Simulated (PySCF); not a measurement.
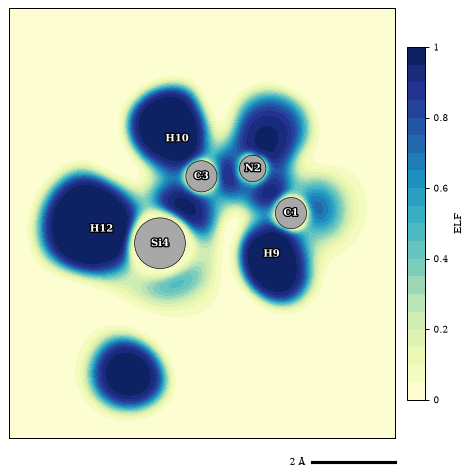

C3H9NSSi (SMILES C/N=C\[SiH2]SC). ELF on the plane of atoms N2, C3 and H10. Grey discs cover the atomic cores.

Geometry: GFN2-xTB.

Computed with PySCF 2.14.0, PBE0/pcSseg-1, SCF density, gas phase, non-relativistic.

```xyz
15

C    -2.5597    0.1961    0.3408
N    -2.3303   -1.0494   -0.3057
C    -1.2231   -1.3334   -0.8249
Si    0.3703   -0.3020   -0.9775
S     1.2022    0.0056    0.9792
C     2.8039    0.7306    0.5126
H    -3.4198    0.6713   -0.1336
H    -2.8267   -0.0105    1.3783
H    -1.6951    0.8740    0.3154
H    -1.1808   -2.3195   -1.2803
H     0.1731    1.0095   -1.5962
H     1.3393   -1.0757   -1.7506
H     3.3263    0.9551    1.4364
H     3.3728    0.0143   -0.0722
H     2.6430    1.6419   -0.0549
```

**Interpret the plot.**

- Atoms in the plane: C, N, Si and H.
- C–N (1.26 Å): the ELF peaks at about 0.90 between the atoms; a multiple bond.
- C–Si (1.90 Å): the ELF peaks at about 0.95 between the atoms, as expected for a covalent bond.
- C–H (1.10 Å): the ELF climbs to about 1 towards the hydrogen, as it does in any bond to H: a covalent bond by its length.
- C–N (1.42 Å): the ELF peaks at about 0.95 between the atoms (localised, covalent bonding).
- Si–H (1.46 Å): the ELF climbs to about 1 towards the hydrogen.
- The ELF also peaks beside N2, away from the bonds: lone-pair regions.

Time and hardware: the PBE0/pcSseg-1 NMR shielding run behind this (15 atoms in its input) took 25 s of wall time on one thread of Arm Neoverse V2, with a peak memory of 0.73 GiB. The host was shared with other jobs.
